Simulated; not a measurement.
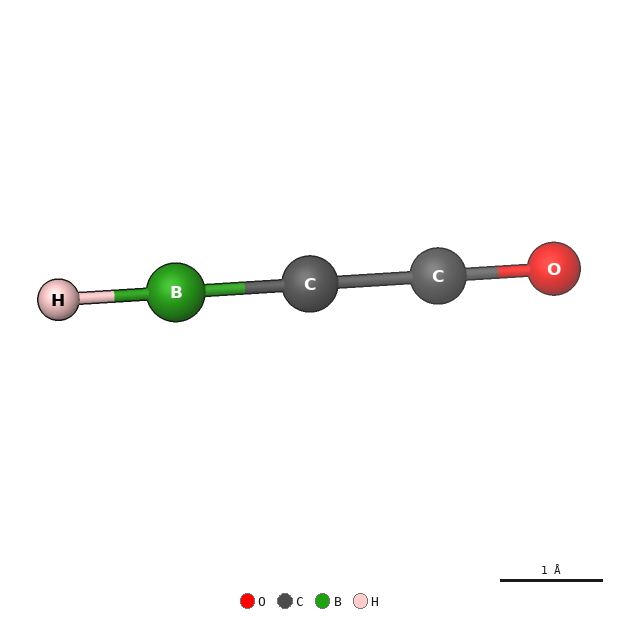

Distant atoms are faded towards the background colour. The computed structure is the end point of a PBE-D4/def2-SVP optimisation. No frequency run is at hand to confirm it as a minimum. Masses are those of the most abundant isotopes; constants are for the rigid equilibrium geometry.

> What kind of rotor is it, and what are its rotational constants in GHz?

A linear rotor (C∞v) with B = 4.27 GHz.

Timing: the calculation behind this (5 atoms in its input) needed 9.5 s on 2 threads of Arm Neoverse V2. The host was shared with other jobs. The program was a development build.
